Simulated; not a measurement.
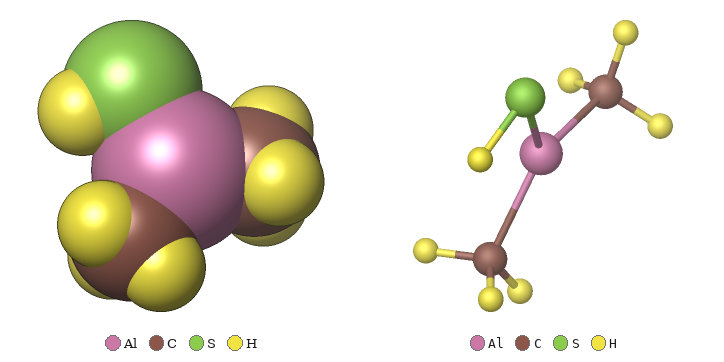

The picture comes from a calculation with the program.

Two views of one molecule.

Which formula does it have?

C2H7AlS, 11 atoms: 2 carbon, 7 hydrogen, 1 aluminium and 1 sulfur.

Count the bonded pairs by element.

6 C–H, 2 C–Al, 1 Al–S, 1 S–H. Sticks follow a distance rule.

The PBE0-D4/def2-TZVP relaxation behind this (11 atoms in its input) needed 58 s of wall time on 4 threads of Arm Neoverse V1. The host was shared, so the time is rough. The program was a development build.
